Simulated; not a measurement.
# H3MgNS: search for lower mean-field states

Aim: a search for lower mean-field states, for H3MgNS, run from a script. SMILES: [NH2][Mg][SH].

All numbers are computed with an electronic-structure code, driven from Python. Level of theory: Hartree-Fock/6-31G*.

## 1. Starting point

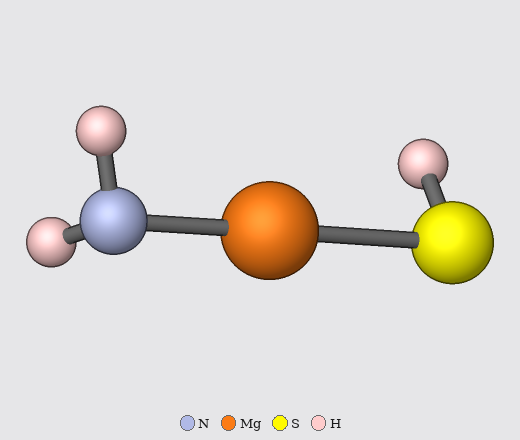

The structure that the script starts from, seen from a chosen angle (nitrogen light blue, magnesium orange, sulfur yellow, hydrogen pink).

No structure file is read: the coordinates are typed or built in the script.

## 2. Script

The input, h3mgns_states.py:

```python
# -*- coding: utf-8 -*-
"""Does a wider search find a lower mean-field state of H3MgNS?"""

import warnings

import dft as az
import numpy as np

warnings.simplefilter("ignore", az.DeckWarning)

geometry_ang = [
    ("N", (-1.3888, 0.25, -1.0606)),
    ("Mg", (-0.1119, 0.04, 0.5093)),
    ("S", (1.4147, -0.2507, 2.348)),
    ("H", (-0.9551, 1.0406, -1.6957)),
    ("H", (-1.4252, -0.6034, -1.6346)),
    ("H", (2.5083, -0.5405, 1.4874)),
]
geometry = az.Crystal.molecule()
for symbol, xyz in geometry_ang:
    geometry = geometry.atom(symbol, xyz)
symbols = [site.symbol for site in geometry.cartesian_sites]

start = np.array([site.position_ang for site in geometry.cartesian_sites])
for factor in [1.0, 1.5]:
    xyz = (start - start.mean(axis=0)) * factor
    scaled = az.Crystal.molecule()
    for symbol, place in zip(symbols, xyz):
        scaled = scaled.atom(symbol, place.tolist())
    calculation = (
        scaled.calculation()
        .basis(gaussian="6-31G*")
        .functional("hf")
        .spin("collinear")
    )
    for search in ("off", "standard"):
        try:
            rep = calculation.scf(lower_state_search=search).run(threads=1).report
        except az.DftError as error:
            print(f"x{factor} search {search}: {type(error).__name__}")
            continue
        state = rep["mean_field"]["state"]
        print(f"all distances x{factor}, search {search:8s} E = {rep['free_energy_ev']:.5f} eV  <S^2> = {abs(state['spin_squared']):.3f}  other states met: {len(rep['mean_field']['others'])}")
```

## 3. What the engine is handed

The engine receives this input (first run):

```yaml
crystal:
  periodic: [false, false, false]
  atoms:
    - { symbol: "N", position_ang: [-1.3958, 0.2606666666666667, -1.0529] }
    - { symbol: Mg, position_ang: [-0.11889999999999996, 0.05066666666666669, 0.517] }
    - { symbol: S, position_ang: [1.4077000000000002, -0.2400333333333333, 2.3556999999999997] }
    - { symbol: H, position_ang: [-0.9621, 1.0512666666666666, -1.688] }
    - { symbol: H, position_ang: [-1.4322, -0.5927333333333333, -1.6269] }
    - { symbol: H, position_ang: [2.5013, -0.5298333333333333, 1.4951] }
basis:
  gaussian:
    orbitals: "6-31G*"
hamiltonian:
  xc: hf
magnetization:
  spin_polarized: true
scf:
  lower_state_search: "off"
```

## 4. Running it

Launch:

```
$ python h3mgns_states.py
```

Log:

```text
all distances x1.0, search off      E = -17778.18307 eV  <S^2> = 0.000  other states met: 0
all distances x1.0, search standard E = -17778.18307 eV  <S^2> = 0.000  other states met: 0
all distances x1.5, search off      E = -17764.18799 eV  <S^2> = 0.000  other states met: 0
all distances x1.5, search standard E = -17768.61377 eV  <S^2> = 2.927  other states met: 11
```

Wall time 5.9 s (1 thread of Intel Xeon 6975P-C (Granite Rapids), shared host); peak memory 0.2 GiB.

## 5. Inputs of later runs

The engine's inputs for the other runs:

Run 2, against run 1:

```diff
@@ -18 +18 @@
-  lower_state_search: "off"
+  lower_state_search: standard
```

Run 3, against run 1:

```diff
@@ -4,6 +4,6 @@
-    - { symbol: "N", position_ang: [-1.3958, 0.2606666666666667, -1.0529] }
-    - { symbol: Mg, position_ang: [-0.11889999999999996, 0.05066666666666669, 0.517] }
-    - { symbol: S, position_ang: [1.4077000000000002, -0.2400333333333333, 2.3556999999999997] }
-    - { symbol: H, position_ang: [-0.9621, 1.0512666666666666, -1.688] }
-    - { symbol: H, position_ang: [-1.4322, -0.5927333333333333, -1.6269] }
-    - { symbol: H, position_ang: [2.5013, -0.5298333333333333, 1.4951] }
+    - { symbol: "N", position_ang: [-2.0937, 0.39100000000000007, -1.5793499999999998] }
+    - { symbol: Mg, position_ang: [-0.17834999999999995, 0.07600000000000004, 0.7755000000000001] }
+    - { symbol: S, position_ang: [2.1115500000000003, -0.3600499999999999, 3.5335499999999995] }
+    - { symbol: H, position_ang: [-1.44315, 1.5768999999999997, -2.532] }
+    - { symbol: H, position_ang: [-2.1483, -0.8891, -2.44035] }
+    - { symbol: H, position_ang: [3.75195, -0.7947499999999998, 2.2426500000000003] }
```

Run 4, against run 1:

```diff
@@ -4,6 +4,6 @@
-    - { symbol: "N", position_ang: [-1.3958, 0.2606666666666667, -1.0529] }
-    - { symbol: Mg, position_ang: [-0.11889999999999996, 0.05066666666666669, 0.517] }
-    - { symbol: S, position_ang: [1.4077000000000002, -0.2400333333333333, 2.3556999999999997] }
-    - { symbol: H, position_ang: [-0.9621, 1.0512666666666666, -1.688] }
-    - { symbol: H, position_ang: [-1.4322, -0.5927333333333333, -1.6269] }
-    - { symbol: H, position_ang: [2.5013, -0.5298333333333333, 1.4951] }
+    - { symbol: "N", position_ang: [-2.0937, 0.39100000000000007, -1.5793499999999998] }
+    - { symbol: Mg, position_ang: [-0.17834999999999995, 0.07600000000000004, 0.7755000000000001] }
+    - { symbol: S, position_ang: [2.1115500000000003, -0.3600499999999999, 3.5335499999999995] }
+    - { symbol: H, position_ang: [-1.44315, 1.5768999999999997, -2.532] }
+    - { symbol: H, position_ang: [-2.1483, -0.8891, -2.44035] }
+    - { symbol: H, position_ang: [3.75195, -0.7947499999999998, 2.2426500000000003] }
@@ -18 +18 @@
-  lower_state_search: "off"
+  lower_state_search: standard
```

Lines on the test bed's own set-up are left out of the output.

A comment line of the script is reworded here; the code is as run.

## 6. What each run gave

From the records of these 4 runs:

```tsv
run	search	energy from run 1 (eV)	<S²>	SCF cycles	CPU time (s)
1	off	0.0000	0.00	14	0.35
2	standard	0.0000	0.00	39	0.68
3	off	13.9951	0.00	16	0.33
4	standard	9.5693	2.93	477	4.1
```

## 7. Results

| quantity | value |
| --- | --- |
| lower state found by the search | 4.426 eV lower at distances × 1.5 |
| runs compared | 4 |

What this shows: Where bonds are stretched, a single start can end above the lowest mean-field state, which breaks spin symmetry. The dearest, run 4, took some 12 times as long as run 3. What to keep in mind:
- The count of other states can hold repeated and symmetry-equivalent ends of the search; scaling all distances is a test, and for more than two atoms no physical path.
- The geometry comes from a force field and isn't relaxed at this level.
